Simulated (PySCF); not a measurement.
## Electronic structure of C4H11NO3Si in real space

```xyz
20

C    -1.6997    1.2671    0.6870
N    -1.3639    0.1255   -0.1315
C    -2.4288   -0.2253   -1.0383
Si    0.2490   -0.2529   -0.5624
O     0.3862   -1.8091   -1.0125
O     1.0528    0.1081    0.8136
C     2.3890   -0.1918    1.0405
C     2.7344    0.0018    2.4925
O     3.8207   -0.1569    2.9707
H    -0.8714    1.4835    1.3530
H    -2.5897    1.0420    1.2803
H    -1.9092    2.1530    0.0769
H    -3.3302   -0.4776   -0.4731
H    -2.6706    0.6021   -1.7155
H    -2.1317   -1.0813   -1.6368
H     0.8678    0.3881   -1.7201
H    -0.0289   -2.5067   -0.5101
H     2.6156   -1.2280    0.7543
H     3.0401    0.4523    0.4344
H     1.8633    0.3165    3.0972
```

Geometry: GFN2-xTB.

Computed with PySCF, PBE0/pcSseg-1, SCF density, gas phase, non-relativistic.

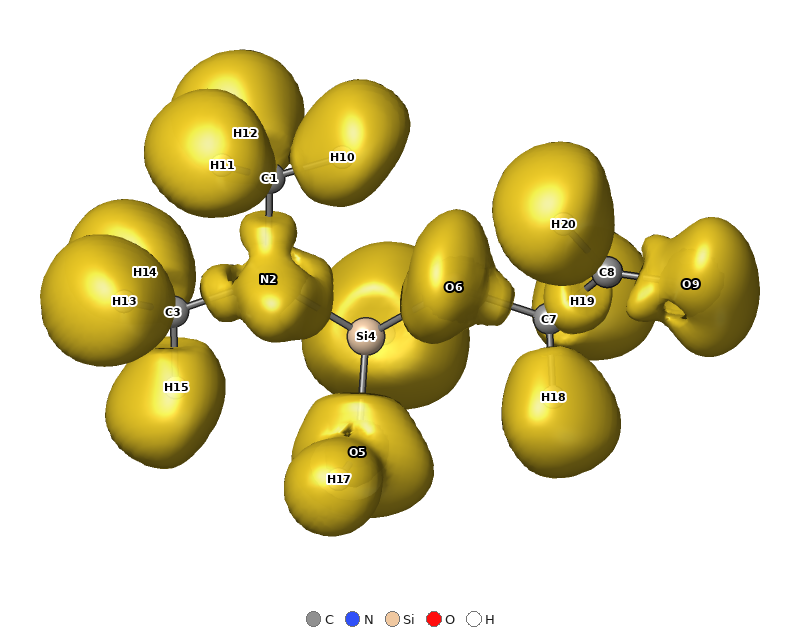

Figure 1. Isosurface of the ELF at 0.75 (yellow), seen at a tilt. Core shells and regions of very low density are left out.

**Identify the bonds, lone pairs and shells in this picture.**

The ELF exceeds this value in one region between bonded C–C atoms (shared pairs), ten regions around hydrogen nuclei, one region on N in which the atom's valence shell and bonds are merged, two regions on O in which the atom's valence shell and bonds are merged and one joined region spread over several atoms (H, O), in which their bonds and any lone pairs are merged. Along the contacts the grid gives the following. C–O (1.20 Å): the ELF peaks at about 0.85 between the atoms (a multiple bond). C–N (1.44 Å): the ELF peaks at about 0.90 between the atoms, as expected for a shared electron pair.

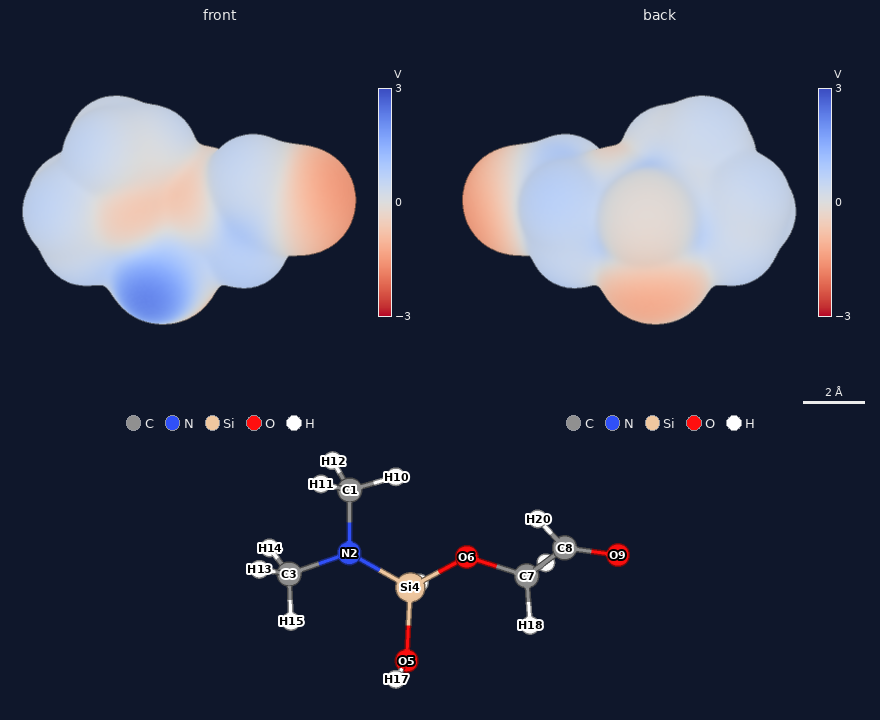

Figure 2. The molecular electrostatic potential painted on the density surface at 0.001 e/bohr³, seen from the front and from behind; red is negative and blue positive. The bare structure is drawn below in the same view.

**Describe the electrostatic potential map.**

The most negative region (about −1.4 V) lies over O9, the most positive (about +2.1 V) over H17. O9 is a likely acceptor of a hydrogen bond.

**What dipole moment does the calculation give?**

Its dipole moment is 3.18 D.

Cost: the PBE0/pcSseg-1 NMR shielding run behind this (20 atoms in its input) needed 1.7 min of wall time on one thread of Arm Neoverse N1, with a peak memory of 1 GiB. The host was shared with other jobs, which can slow a run.
